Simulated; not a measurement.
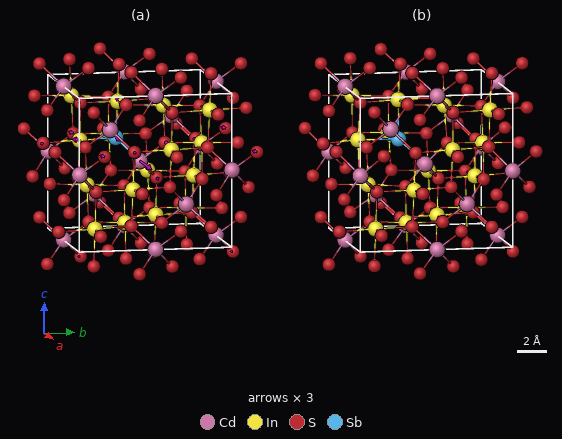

The structure of a defect cell of composition Cd8In16S31Sb before (left) and after (right) a relaxation, at one scale. The purple arrows give the displacements, magnified 3 times.

A ball-and-stick model of the cell of the calculation (origin shifted), seen slightly off an axis.

All numbers below come from an electronic-structure code, DFT, PBEsol, PAW, plane waves. Set-up: plane-wave cutoff 420 eV; k-point mesh 1 × 1 × 1; mesh shifted by (0.25, 0.25, 0.25); collinear spin; atoms relaxed in a fixed cell; force threshold 0.03 eV/Å; at most 80 steps.

Question: Summarise the run.

Answer: A Cd atom moves most: 0.39 Å roughly along [1 1 −1]. Largest moves by element: Cd 0.39 Å, In 0.22 Å, Sb 0.17 Å, S 0.14 Å. The lattice vectors keep their values. Some distances before and after: In–Sb 2.581 → 2.871 Å, In–Sb 2.598 → 2.866 Å, Cd–Sb 2.495 → 2.716 Å, In–Sb 2.575 → 2.771 Å. Bond angles that change, for instance: S–In–Sb 95.4° → 86.0°, S–Cd–Sb 111.0° → 102.7°, S–In–Sb 93.9° → 85.9°. Over 6 geometry steps the energy falls by 1.243 eV per cell of the calculation. Largest force component: 2.4 eV/Å at the start, 0.028 eV/Å at the end. Cost: 7.3 s on 1 × NVIDIA GB200 with 8 threads of Arm Neoverse-V2, peak memory 2.2 GiB.
